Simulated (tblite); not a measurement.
## Geometry relaxation of C3H5ClO2Si (charge +1)

C3H5ClO2Si, charge +1, multiplicity 2, SMILES Cl[C+]1[CH]O[SiH2]OC1, computed with GFN2-xTB geometry optimisation, gas phase (tblite 0.8.0).

It belongs to a series of runs on one base structure; here: electron removed.

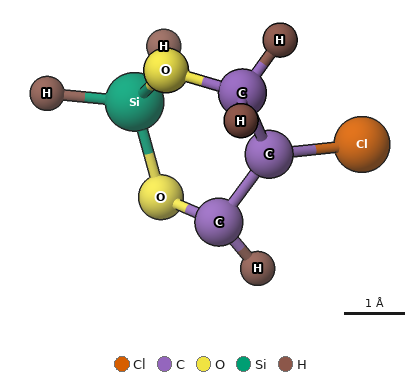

*The starting structure (ball-and-stick view, seen at a tilt).*

Bond lengths as drawn: C–C 1.47 to 1.48 Å, C–Cl 1.75 Å, C–H 1.10 to 1.12 Å, C–O 1.38 Å, H–Si 1.47 to 1.49 Å and O–Si 1.71 to 1.73 Å.

## Input file
```
{"job": {"kind": "relax", "xc": "GFN2-xTB", "basis": "xTB"}, "charge": 1, "multiplicity": 2}
Cl    -2.014400    -0.886200     1.405100
C     -1.044000    -0.225000     0.110100
C     -0.576100    -1.115800    -0.968300
O      0.752900    -1.418400    -0.758300
Si     1.560100    -0.113200    -0.009900
O      0.665500     1.359300    -0.106900
C     -0.680600     1.204600     0.150500
H     -1.241200    -1.993000    -0.983100
H      2.841500     0.188600    -0.703800
H      1.876200    -0.374300     1.399600
H     -1.233700     1.701800    -0.682000
H     -0.905000     1.670900     1.121000
```

The first line tells a small driver script what to run in tblite; the rest is the geometry in Å.

Hardware: 1 CPU thread, shared host.

Launch command:
```bash
OMP_NUM_THREADS=1 python <driver script> task.json out
```

## Log
```
step      E/eV     max force
  0    -622.91503    5.019
  1    -623.59714    3.706
  2    -624.27770    2.276
  3    -624.44293    1.471
  4    -624.57339    1.080
  5    -624.64940    0.974
  6    -624.74790    0.762
  7    -624.80456    0.773
  8    -624.85379    0.662
  9    -624.89241    0.555
 10    -624.93576    0.507
 11    -624.97617    0.536
 12    -625.01986    0.595
 13    -625.06160    0.516
 14    -625.08685    0.395
 15    -625.10401    0.397
 16    -625.12015    0.323
 17    -625.13974    0.439
 18    -625.16303    0.434
 19    -625.18333    0.390
 20    -625.20128    0.476
 21    -625.22322    0.622
 22    -625.25964    0.639
 23    -625.30303    0.572
 24    -625.33060    0.448
 25    -625.34293    0.351
 26    -625.35300    0.331
 27    -625.36248    0.338
 28    -625.37545    0.269
 29    -625.38386    0.210
 30    -625.39075    0.226
 31    -625.39664    0.214
 32    -625.40216    0.229
 33    -625.40645    0.185
 34    -625.41004    0.160
 35    -625.41302    0.127
 36    -625.41548    0.148
 37    -625.41791    0.139
 38    -625.42136    0.146
 39    -625.42550    0.178
 40    -625.42962    0.166
 41    -625.43273    0.136
 42    -625.43511    0.127
 43    -625.43719    0.096
 44    -625.43911    0.114
 45    -625.44027    0.078
 46    -625.44073    0.047
 47    -625.44085    0.031
 48    -625.44091    0.028
 49    -625.44097    0.022
 50    -625.44103    0.027
 51    -625.44110    0.017
 52    -625.44114    0.014
 53    -625.44115    0.011
 54    -625.44116    0.007
```

## Trajectory as extended XYZ (Å, eV, eV/Å), 18 of the 55 frames kept, from step=0 to step=54
```
12
Properties=species:S:1:pos:R:3:forces:R:3 step=0 energy=-622.91503
Cl   -2.0144   -0.8862    1.4051    0.4500   0.5780  -1.6080
C    -1.0440   -0.2250    0.1101   -1.3980  -0.6600  -0.3340
C    -0.5761   -1.1158   -0.9683    1.3580  -1.1970   4.6810
O     0.7529   -1.4184   -0.7583   -2.1970   1.8900  -1.3150
Si    1.5601   -0.1132   -0.0099    1.8400   1.7780  -0.0900
O     0.6655    1.3593   -0.1069    1.3750  -2.1430  -0.3890
C    -0.6806    1.2046    0.1505   -0.1830   0.0620   0.1360
H    -1.2412   -1.9930   -0.9831    0.4720   0.0770  -1.0390
H     2.8415    0.1886   -0.7038   -0.9150  -0.2010  -0.0450
H     1.8762   -0.3743    1.3996   -0.5190  -0.3080  -0.2220
H    -1.2337    1.7018   -0.6820   -0.0180   0.0760   0.4310
H    -0.9050    1.6709    1.1210   -0.2640   0.0480  -0.2060
12
Properties=species:S:1:pos:R:3:forces:R:3 step=3 energy=-624.44293
Cl   -2.0241   -0.8627    1.3324   -1.3160  -0.0960   0.6500
C    -1.1252   -0.2198    0.1078   -0.1860   0.2370   0.3160
C    -0.5515   -1.2051   -0.6980    0.5510  -0.3280   0.1100
O     0.7031   -1.3025   -0.8433    0.2860   0.6720  -0.1110
Si    1.6593   -0.0294    0.0081    0.0940  -0.3760   0.1300
O     0.7048    1.2531   -0.1285   -0.5830   0.3840  -0.1070
C    -0.6745    1.1933    0.1444    0.1150  -0.0540  -0.0890
H    -1.2085   -1.9943   -1.0500    0.1730  -0.3630  -0.1600
H     2.8207    0.1822   -0.7364    0.7470   0.1290  -0.8800
H     1.8403   -0.4024    1.3865   -0.1970  -0.4440   0.2700
H    -1.2277    1.7135   -0.6552    0.1900   0.2610   0.0440
H    -0.9156    1.6733    1.1062    0.1260  -0.0220  -0.1730
12
Properties=species:S:1:pos:R:3:forces:R:3 step=6 energy=-624.74790
Cl   -2.1860   -0.8494    1.3706   -0.3300   0.4880  -0.4840
C    -1.1648   -0.2440    0.1523    0.1130  -0.5340   0.5200
C    -0.5208   -1.2424   -0.6146    0.1780   0.4720  -0.3070
O     0.7329   -1.1995   -0.8724   -0.5020  -0.0750   0.2370
Si    1.7134   -0.0230    0.0064    0.2070   0.4550  -0.2050
O     0.6849    1.2527   -0.1466    0.3440  -0.3000   0.1220
C    -0.6777    1.1790    0.1362   -0.0810  -0.3320   0.0670
H    -1.1533   -2.0242   -1.0721    0.5330   0.0050   0.3030
H     2.8784    0.1917   -0.8374   -0.4180  -0.0400   0.1010
H     1.8047   -0.4664    1.4092   -0.0620  -0.0800  -0.4270
H    -1.2065    1.7498   -0.6453   -0.0220  -0.0730  -0.0190
H    -0.9040    1.6750    1.0876    0.0410   0.0130   0.0910
12
Properties=species:S:1:pos:R:3:forces:R:3 step=10 energy=-624.93576
Cl   -2.3617   -0.7597    1.3107   -0.2370   0.1490  -0.3000
C    -1.1561   -0.2947    0.2455    0.0930   0.3970  -0.3010
C    -0.5062   -1.2111   -0.5930    0.0010  -0.2840   0.2940
O     0.7281   -1.1470   -0.8640    0.4150   0.0100  -0.0880
Si    1.7574    0.0217   -0.0124   -0.3450  -0.3170  -0.0930
O     0.6892    1.2329   -0.1297   -0.1430   0.3810   0.1200
C    -0.6782    1.1331    0.1554    0.1730   0.2070   0.1810
H    -1.0365   -2.0524   -1.0355   -0.1460  -0.1490   0.0950
H     2.8612    0.1978   -0.9000    0.0890   0.1090  -0.1670
H     1.7811   -0.5187    1.3396    0.1710  -0.0590  -0.0300
H    -1.1915    1.7281   -0.6307   -0.0570  -0.4420   0.0970
H    -0.8857    1.6695    1.0881   -0.0130  -0.0040   0.1940
12
Properties=species:S:1:pos:R:3:forces:R:3 step=13 energy=-625.06160
Cl   -2.5037   -0.6464    1.1689   -0.0170   0.0090  -0.2780
C    -1.1298   -0.2789    0.2710   -0.1890  -0.4310  -0.2120
C    -0.4829   -1.2218   -0.5380    0.3140  -0.1690  -0.0150
O     0.7521   -1.1287   -0.8630   -0.3090  -0.1210   0.0200
Si    1.7366    0.0234   -0.0510    0.1770   0.1340  -0.2350
O     0.6898    1.2686   -0.0863    0.4380   0.1640   0.0350
C    -0.6486    1.1271    0.2091   -0.0770   0.1130   0.0030
H    -0.9679   -2.0927   -0.9746   -0.3170  -0.0430   0.2270
H     2.8300    0.2193   -0.9501    0.0550   0.1450  -0.1450
H     1.8014   -0.5590    1.2608    0.2170  -0.1360   0.4020
H    -1.1989    1.6231   -0.6035   -0.1960   0.1890  -0.0360
H    -0.8770    1.6652    1.1305   -0.0950   0.1480   0.2340
12
Properties=species:S:1:pos:R:3:forces:R:3 step=16 energy=-625.12015
Cl   -2.5557   -0.6071    1.0789   -0.0520  -0.0910  -0.2070
C    -1.1296   -0.2886    0.2534    0.0710   0.1680   0.0770
C    -0.4652   -1.2514   -0.5138   -0.2390   0.0480  -0.0920
O     0.7515   -1.1397   -0.8649    0.1140  -0.0640   0.0610
Si    1.7453    0.0304   -0.0710    0.1770   0.0400   0.2530
O     0.7159    1.2979   -0.0606   -0.1950  -0.2310   0.1140
C    -0.6388    1.1351    0.2298   -0.0140  -0.1120  -0.0600
H    -0.9834   -2.1155   -0.9259   -0.1460  -0.1130   0.1870
H     2.8257    0.2453   -0.9855   -0.0060   0.1000  -0.1080
H     1.8376   -0.5799    1.2593    0.1720   0.1060  -0.1590
H    -1.2193    1.5998   -0.5903    0.0880   0.2750   0.1330
H    -0.8826    1.6730    1.1647    0.0290  -0.1270  -0.1970
12
Properties=species:S:1:pos:R:3:forces:R:3 step=19 energy=-625.18333
Cl   -2.6446   -0.5670    0.9139    0.0130  -0.1130  -0.0800
C    -1.1255   -0.2908    0.2458   -0.2490   0.2300  -0.0940
C    -0.4663   -1.2747   -0.5003   -0.0800   0.0980   0.1560
O     0.7510   -1.1655   -0.8485    0.1580   0.0050   0.1840
Si    1.7929    0.0544   -0.0682   -0.2560  -0.2600  -0.1390
O     0.7291    1.2890   -0.0066   -0.2210  -0.1690  -0.0330
C    -0.6344    1.1257    0.2469   -0.0060   0.0090  -0.0040
H    -1.0223   -2.1652   -0.8193    0.2200   0.0980   0.0430
H     2.8122    0.3004   -1.0542   -0.1040   0.0500   0.0170
H     1.9220   -0.5938    1.2343    0.2090   0.0750  -0.0800
H    -1.2275    1.6260   -0.5488    0.3010   0.1380   0.0660
H    -0.8854    1.6609    1.1788    0.0150  -0.1620  -0.0360
12
Properties=species:S:1:pos:R:3:forces:R:3 step=22 energy=-625.25964
Cl   -2.7424   -0.5399    0.6967   -0.1500  -0.0050   0.0960
C    -1.1614   -0.2577    0.2091   -0.2560  -0.4710  -0.3470
C    -0.4757   -1.2783   -0.4573    0.3960  -0.0470   0.1200
O     0.7628   -1.2046   -0.7864   -0.4230  -0.0450   0.2870
Si    1.7998    0.0370   -0.0938   -0.0330  -0.1070  -0.3130
O     0.7159    1.2413    0.0517    0.5020   0.1130  -0.1570
C    -0.6340    1.1162    0.2681   -0.2060   0.1300   0.0090
H    -1.0253   -2.2014   -0.6827    0.2950   0.1440  -0.1120
H     2.7627    0.3739   -1.1208   -0.2180  -0.0470   0.0860
H     2.0695   -0.5900    1.1831    0.2030  -0.0610   0.1150
H    -1.1821    1.6862   -0.4924    0.0040   0.2850  -0.3140
H    -0.8888    1.6169    1.1985   -0.1140   0.1100   0.5290
12
Properties=species:S:1:pos:R:3:forces:R:3 step=25 energy=-625.34293
Cl   -2.8650   -0.5140    0.4461    0.1330   0.1370   0.0400
C    -1.2318   -0.2384    0.1277    0.0320   0.0860  -0.0300
C    -0.4774   -1.2933   -0.3820   -0.1550  -0.1460  -0.0350
O     0.7602   -1.2569   -0.6831    0.0630  -0.0550   0.1640
Si    1.8062    0.0009   -0.1383    0.1400   0.1920   0.2580
O     0.7261    1.1892    0.1073   -0.0920   0.0910   0.0390
C    -0.6515    1.1203    0.2899   -0.0250   0.1100  -0.0220
H    -0.9976   -2.2342   -0.5363    0.0630  -0.2030  -0.1770
H     2.6814    0.4549   -1.1944   -0.1420  -0.1710  -0.0520
H     2.2699   -0.5854    1.1206    0.0380  -0.0150  -0.1810
H    -1.1166    1.7919   -0.4499   -0.0380   0.0810  -0.0740
H    -0.9025    1.5644    1.2665   -0.0160  -0.1070   0.0710
12
Properties=species:S:1:pos:R:3:forces:R:3 step=29 energy=-625.38386
Cl   -2.8821   -0.4695    0.3849    0.0800   0.0920   0.0000
C    -1.2415   -0.2250    0.0922    0.0050  -0.1700  -0.0820
C    -0.4879   -1.3131   -0.3709    0.1140   0.0820   0.0350
O     0.7680   -1.2809   -0.6041   -0.0230   0.1300   0.1320
Si    1.8067    0.0266   -0.1149   -0.1020  -0.0180  -0.0840
O     0.7178    1.2014    0.1317    0.0670   0.0670   0.0390
C    -0.6627    1.1396    0.2937   -0.0280  -0.1460  -0.0520
H    -0.9691   -2.2822   -0.5357   -0.0270   0.1790  -0.0360
H     2.6225    0.4389   -1.2311   -0.0700  -0.1020  -0.0910
H     2.3463   -0.5942    1.0779    0.0820  -0.0260   0.1230
H    -1.1044    1.8325   -0.4501   -0.0280  -0.0470   0.2030
H    -0.9123    1.5253    1.3005   -0.0700  -0.0410  -0.1850
12
Properties=species:S:1:pos:R:3:forces:R:3 step=32 energy=-625.40216
Cl   -2.8870   -0.4336    0.3563   -0.0340  -0.0240  -0.0400
C    -1.2446   -0.2293    0.0696    0.0210   0.0160   0.0110
C    -0.4831   -1.3171   -0.3608    0.0370   0.0130  -0.0110
O     0.7794   -1.2749   -0.5504   -0.0230  -0.0290  -0.0160
Si    1.7972    0.0369   -0.1081    0.2190  -0.0450   0.0490
O     0.7172    1.2172    0.1494    0.0680  -0.0570   0.0110
C    -0.6659    1.1291    0.2904    0.0730  -0.0030   0.0130
H    -0.9556   -2.2850   -0.5436   -0.0300   0.1130  -0.0100
H     2.5840    0.4143   -1.2647   -0.1070  -0.1040   0.0070
H     2.3910   -0.6008    1.0677   -0.0360   0.1470  -0.0600
H    -1.1044    1.8438   -0.4252   -0.0870  -0.0140   0.0060
H    -0.9272    1.4986    1.2933   -0.0990  -0.0140   0.0420
12
Properties=species:S:1:pos:R:3:forces:R:3 step=35 energy=-625.41302
Cl   -2.9083   -0.4014    0.2541    0.0350  -0.0310  -0.0610
C    -1.2497   -0.2208    0.0358    0.0390   0.0490   0.0980
C    -0.4796   -1.3211   -0.3413   -0.0180   0.0380  -0.0140
O     0.7860   -1.2931   -0.4950    0.0550   0.0160  -0.0180
Si    1.8144    0.0361   -0.1036   -0.0620  -0.0230   0.0180
O     0.7274    1.2082    0.1845   -0.0810  -0.0750   0.0210
C    -0.6602    1.1232    0.2982   -0.0280   0.0740   0.0570
H    -0.9621   -2.2834   -0.5085   -0.0170  -0.0070  -0.0490
H     2.5239    0.4045   -1.3053    0.0050  -0.0800  -0.0980
H     2.4691   -0.5812    1.0405   -0.0170   0.1030   0.0430
H    -1.1064    1.8629   -0.3897    0.0630  -0.0300  -0.0470
H    -0.9534    1.4655    1.3044    0.0260  -0.0330   0.0500
12
Properties=species:S:1:pos:R:3:forces:R:3 step=38 energy=-625.42136
Cl   -2.9103   -0.3877    0.1853   -0.0140  -0.0210  -0.0410
C    -1.2460   -0.2077    0.0248   -0.0320  -0.1400   0.0060
C    -0.4760   -1.3144   -0.3340    0.0390  -0.0260   0.0240
O     0.7954   -1.3061   -0.4551   -0.0880  -0.0160  -0.0350
Si    1.8145    0.0299   -0.0996   -0.0260   0.0830  -0.1170
O     0.7245    1.1916    0.2103    0.0490   0.1000   0.0700
C    -0.6606    1.1288    0.3117   -0.0620  -0.0810   0.0120
H    -0.9650   -2.2735   -0.5038   -0.0080   0.0070  -0.0560
H     2.4742    0.3725   -1.3419   -0.0040  -0.0810  -0.0410
H     2.5190   -0.5428    1.0298    0.0090   0.0500   0.1190
H    -1.0979    1.8719   -0.3764    0.0670   0.0400  -0.0010
H    -0.9706    1.4368    1.3228    0.0700   0.0850   0.0580
12
Properties=species:S:1:pos:R:3:forces:R:3 step=41 energy=-625.43273
Cl   -2.9085   -0.3842    0.1455   -0.0340  -0.0450   0.0040
C    -1.2394   -0.2147    0.0412   -0.0950   0.0080  -0.0520
C    -0.4673   -1.3142   -0.3270   -0.0680  -0.0420  -0.0430
O     0.8013   -1.3045   -0.4485   -0.0150  -0.0470   0.0100
Si    1.8150    0.0393   -0.1052    0.0480   0.0210   0.0050
O     0.7248    1.1926    0.2384    0.0630   0.0450   0.0620
C    -0.6645    1.1258    0.3300    0.0830  -0.0480  -0.0010
H    -0.9708   -2.2570   -0.5362    0.0430  -0.0650  -0.0230
H     2.4429    0.3088   -1.3875   -0.0320  -0.0350   0.0660
H     2.5278   -0.4901    1.0518   -0.0580   0.1010  -0.0710
H    -1.0873    1.8653   -0.3729    0.0110   0.0100   0.0950
H    -0.9729    1.4322    1.3445    0.0540   0.0970  -0.0510
12
Properties=species:S:1:pos:R:3:forces:R:3 step=44 energy=-625.43911
Cl   -2.9147   -0.3840    0.1123   -0.0330  -0.0050   0.0160
C    -1.2453   -0.2165    0.0356    0.0990   0.0450  -0.0350
C    -0.4705   -1.3178   -0.3290    0.0060  -0.0040  -0.0120
O     0.8001   -1.3122   -0.4309   -0.0210   0.0800   0.0330
Si    1.8165    0.0458   -0.1078   -0.0650  -0.0750   0.0290
O     0.7325    1.1959    0.2656   -0.0360  -0.0790   0.0030
C    -0.6585    1.1192    0.3401    0.0010   0.0550   0.0040
H    -0.9672   -2.2603   -0.5509   -0.0010  -0.0700  -0.0170
H     2.4139    0.2718   -1.4076    0.0190   0.0140  -0.0230
H     2.5401   -0.4480    1.0504    0.0030   0.0440  -0.0090
H    -1.0771    1.8689   -0.3546    0.0080  -0.0110   0.0390
H    -0.9686    1.4365    1.3509    0.0200   0.0050  -0.0290
12
Properties=species:S:1:pos:R:3:forces:R:3 step=48 energy=-625.44091
Cl   -2.9173   -0.3824    0.0873    0.0070   0.0260   0.0060
C    -1.2453   -0.2115    0.0233   -0.0150  -0.0070   0.0010
C    -0.4726   -1.3185   -0.3277   -0.0060  -0.0080   0.0000
O     0.7992   -1.3154   -0.4105    0.0050  -0.0130  -0.0100
Si    1.8133    0.0395   -0.1078    0.0040   0.0010  -0.0080
O     0.7322    1.1864    0.2795    0.0030  -0.0050   0.0060
C    -0.6582    1.1204    0.3435    0.0000  -0.0100  -0.0020
H    -0.9658   -2.2644   -0.5517    0.0030  -0.0040   0.0000
H     2.3937    0.2593   -1.4191    0.0060   0.0030   0.0070
H     2.5613   -0.4243    1.0451    0.0020   0.0160   0.0030
H    -1.0693    1.8795   -0.3429   -0.0070   0.0050  -0.0030
H    -0.9701    1.4306    1.3550   -0.0010  -0.0060   0.0000
12
Properties=species:S:1:pos:R:3:forces:R:3 step=51 energy=-625.44110
Cl   -2.9175   -0.3765    0.0873   -0.0010   0.0040   0.0030
C    -1.2452   -0.2129    0.0232   -0.0130   0.0100   0.0050
C    -0.4730   -1.3207   -0.3277   -0.0040   0.0050  -0.0050
O     0.7989   -1.3163   -0.4129    0.0000  -0.0110  -0.0020
Si    1.8135    0.0389   -0.1092   -0.0050   0.0010   0.0120
O     0.7324    1.1847    0.2819   -0.0020  -0.0010  -0.0050
C    -0.6581    1.1191    0.3434    0.0040   0.0020   0.0030
H    -0.9662   -2.2668   -0.5519    0.0060   0.0030   0.0030
H     2.3953    0.2597   -1.4190    0.0070   0.0020  -0.0060
H     2.5616   -0.4193    1.0462   -0.0010   0.0090  -0.0040
H    -1.0708    1.8791   -0.3422    0.0120  -0.0110   0.0020
H    -0.9697    1.4303    1.3550   -0.0040  -0.0140  -0.0060
12
Properties=species:S:1:pos:R:3:forces:R:3 step=54 energy=-625.44116
Cl   -2.9183   -0.3737    0.0843   -0.0040  -0.0010   0.0020
C    -1.2459   -0.2124    0.0226    0.0040  -0.0020  -0.0040
C    -0.4734   -1.3204   -0.3277   -0.0020  -0.0010   0.0010
O     0.7988   -1.3177   -0.4114   -0.0040   0.0060   0.0010
Si    1.8133    0.0383   -0.1094    0.0030   0.0020  -0.0030
O     0.7323    1.1832    0.2834    0.0020   0.0050  -0.0020
C    -0.6579    1.1187    0.3440    0.0010  -0.0030   0.0000
H    -0.9655   -2.2669   -0.5513   -0.0060  -0.0010   0.0000
H     2.3936    0.2586   -1.4205    0.0020   0.0000   0.0010
H     2.5642   -0.4152    1.0454    0.0010   0.0020   0.0010
H    -1.0695    1.8791   -0.3412    0.0060  -0.0020  -0.0010
H    -0.9705    1.4277    1.3556   -0.0030  -0.0050   0.0030
```

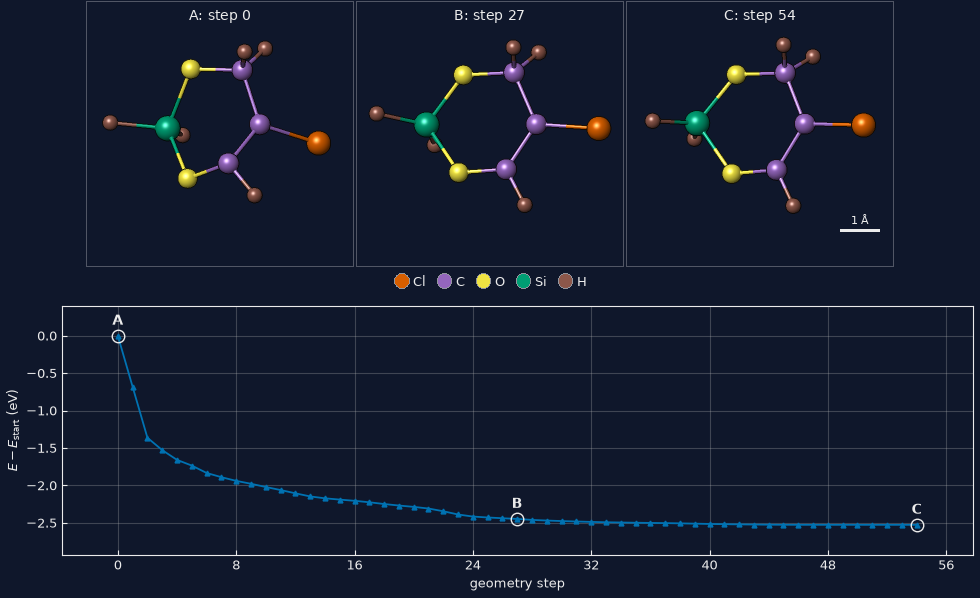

*Frames of the relaxation (ball-and-stick view, seen at a tilt) above the curves, on which the letters mark them (steps are counted from 0).*

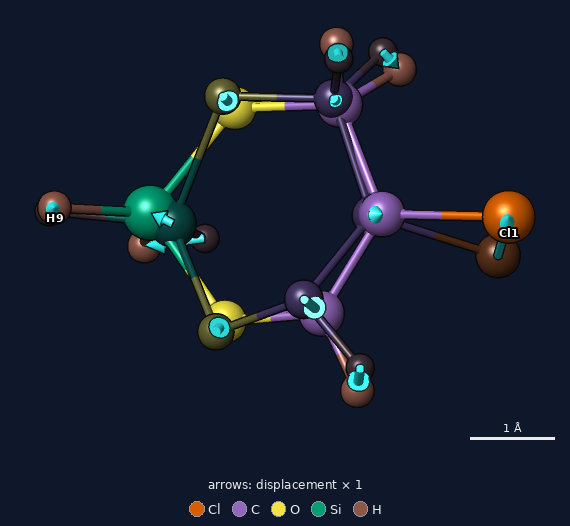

*Start (faint) and end (solid) with the displacements as teal arrows, at true length (ball-and-stick view, seen at a tilt). The two geometries are laid on each other by the best rigid fit.*

Over 54 geometry steps the energy falls by 2.526 eV. The largest force component goes from 4.7 to 0.006 eV/Å. The largest move after the best rigid fit is that of Cl1, 1.72 Å. By element the largest moves are Cl 1.72 Å, H 0.80 Å, C 0.69 Å, O 0.43 Å, Si 0.31 Å. Distances before and after: C3–O4 1.379 → 1.275 Å, Si5–O6 1.726 → 1.623 Å, C2–C3 1.475 → 1.395 Å, Cl1–C2 1.748 → 1.681 Å. Among the angles that change: H9–Si5–H10 107.4° → 124.1°, Si5–O6–C7 113.6° → 130.0°, C2–C3–O4 109.1° → 124.6°. (Atoms are counted from 1 in the order of the input.)

## Results in brief

- outcome: converged
- total energy: −625.4412 eV
- peak memory: 0.17 GiB

The GFN2-xTB geometry optimisation behind this (12 atoms in its input) took 0.38 s on one thread of Arm Neoverse V1. The machine was shared, so the time is rough.
